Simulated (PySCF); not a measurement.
C6H15NSi2

Input

```
{"job": {"kind": "nmr", "xc": "PBE0", "basis": "pcSseg-1"}, "charge": 0, "multiplicity": 1}
Si     2.172447    -1.546423     0.526176
C      0.616820    -0.655918     1.170440
C     -0.067952     0.316641     0.206839
N     -0.847629    -0.247607    -0.874494
C     -1.874482    -1.235960    -0.672852
C     -0.645856    -1.544000    -1.440627
C     -0.995927     1.346829     0.897623
C     -0.700203     2.581634     0.029282
Si     0.869123     1.752759    -0.670466
H      2.504878    -1.084085    -0.823519
H      3.300074    -1.266256     1.418697
H      1.952591    -2.999316     0.507852
H      0.912305    -0.068937     2.042808
H     -0.114466    -1.383302     1.538133
H     -2.804762    -1.053355    -1.195862
H     -1.996642    -1.692367     0.304329
H      0.072252    -2.225002    -0.997412
H     -0.687061    -1.586608    -2.522044
H     -0.686451     1.514508     1.928948
H     -2.043837     1.043099     0.898608
H     -1.475088     2.739224    -0.716626
H     -0.596003     3.502424     0.598202
H      1.010282     1.620052    -2.114356
H      2.113851     2.191729    -0.032122
```

Launched as:

```sh
OMP_NUM_THREADS=1 python probes_run.py task.json out
```

Geometry: GFN2-xTB.

Level of theory: PySCF, PBE0/pcSseg-1, SCF density, gas phase, non-relativistic.

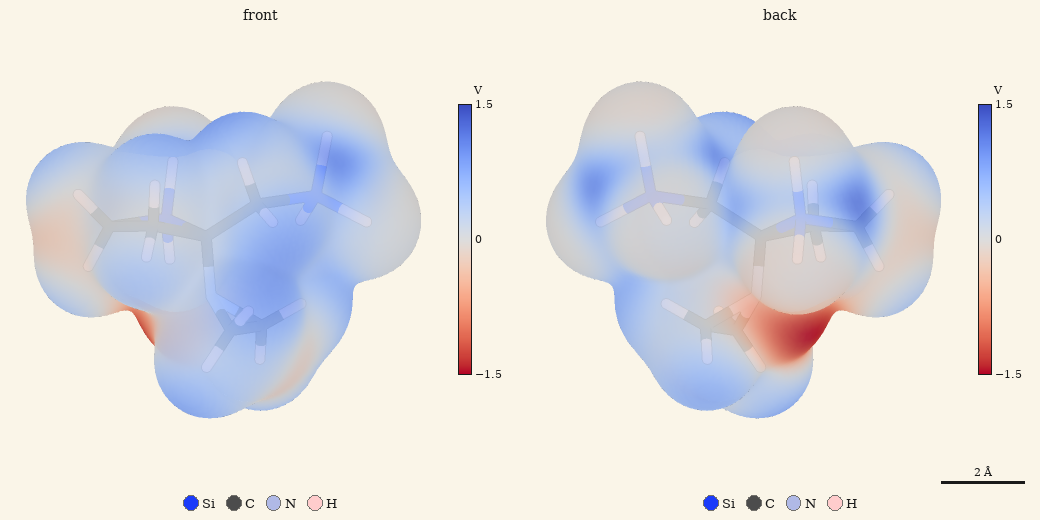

Figure 1. The molecular electrostatic potential painted on the density surface at 0.002 e/bohr³, seen from the front and from behind; the colour scale runs from red (negative) to blue (positive).

> Which sites attract a positive test charge, and which a negative one?

A positive charge is drawn to the negative regions and a negative charge to the positive ones. The most negative region (about −1.4 V) lies over N4, the most positive (about +1.0 V) over Si1 and Si9. N4 is a likely acceptor of a hydrogen bond.

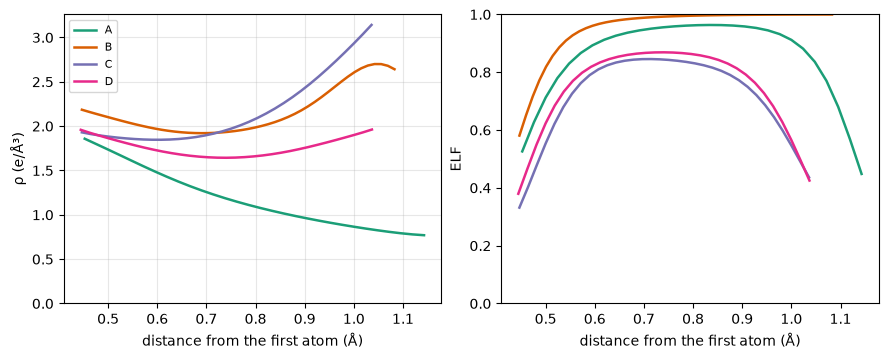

Figure 2. Electron density and ELF along straight lines between neighbouring atoms. The curves leave out the atomic cores.

> Which curve belongs to which contact (C–C, C–H, C–N and C–Si)? The first atom named is at distance zero.

Curve A: C–Si (1.90 Å): the density is about 0.91 e/Å³ at the midpoint; the ELF peaks at about 0.95 between the atoms; a covalent bond. Curve B: C–H (1.08 Å): ρ at the midpoint is about 2 e/Å³; the ELF climbs to about 1 towards the hydrogen, as it does in any bond to H; an ordinary covalent bond to hydrogen. Curve C: C–N (1.43 Å): ρ at the midpoint is about 1.9 e/Å³; the ELF peaks at about 0.85 between the atoms: localised, covalent bonding. Curve D: C–C (1.48 Å): ρ at the midpoint is about 1.6 e/Å³; the ELF peaks at about 0.85 between the atoms (a shared electron pair).

The PBE0/pcSseg-1 NMR shielding run behind this (24 atoms in its input) took 2 min on one thread of Arm Neoverse N1, with a peak memory of 1.1 GiB. The host was shared with other jobs.
